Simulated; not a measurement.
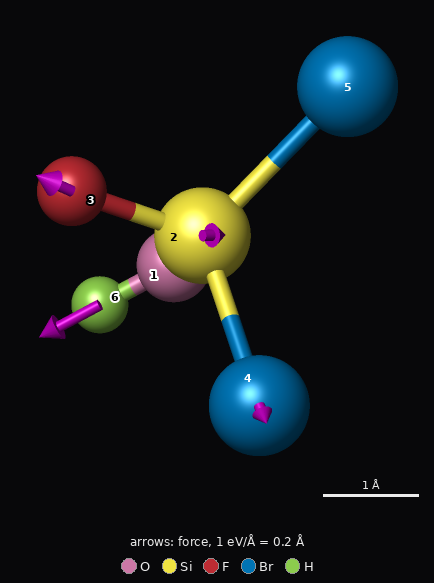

Starting geometry of SiHOBr$_{2}$F (coarse preliminary run) with the computed forces as purple arrows. A ball-and-stick model, seen from a free direction.

The start comes from a force field.

Theory: RKS PBE-D4/def2-SVP.

Input
```yaml
crystal:
  periodic: [false, false, false]
  atoms:
    - {symbol: O, position_ang: [-0.575700, 0.225400, 1.189000]}
    - {symbol: Si, position_ang: [0.155400, 0.054100, -0.264800]}
    - {symbol: F, position_ang: [1.470900, -0.750200, 0.031800]}
    - {symbol: Br, position_ang: [-1.057300, -1.120200, -1.597400]}
    - {symbol: Br, position_ang: [0.621500, 2.005700, -1.172100]}
    - {symbol: H, position_ang: [-0.572700, -0.478900, 1.767400]}
basis:
  gaussian: {orbitals: def2-SVP}
hamiltonian: {xc: pbe, dispersion: d4}
relax: {f_tol: 0.03, max_steps: 200}
```

Command:
```bash
dft run in.yaml --threads 4 --pin off --events-out ev --progress --plain --max-ram 10444MiB
```

Is this structure relaxed? If not, where do the atoms go?

It isn't relaxed: the largest force vector, on O1, is 3.99 eV/Å. The final displacements have little in common with the starting forces (cosine between the two patterns 0.07). H6 moves most after the best rigid fit: 0.27 Å. By element the largest moves are H 0.27 Å, F 0.20 Å, O 0.16 Å, Br 0.11 Å, Si 0.06 Å. Near-neighbour distances that change, for instance: Si2–Br4 2.151 → 2.219 Å, O1–H6 0.911 → 0.975 Å, Si2–F3 1.570 → 1.627 Å, O1–Si2 1.636 → 1.651 Å. Among the angles between lasting bonds that change: O1–Si2–F3 105.1° → 110.7°, O1–Si2–Br5 111.6° → 107.4°, Si2–O1–H6 118.8° → 115.5°. Among other motions, groups turn about O1–Si2 by about 30°. The energy falls by 25.6 kJ/mol in 12 accepted moves (13 points after the start). Largest force component: 3.4 eV/Å at the start, 0.018 eV/Å at the end. The line search rejected the trial step at point 12 of the run, counted from 0. The run took 16 s on 4 threads of Arm Neoverse V2, with other jobs on the host.
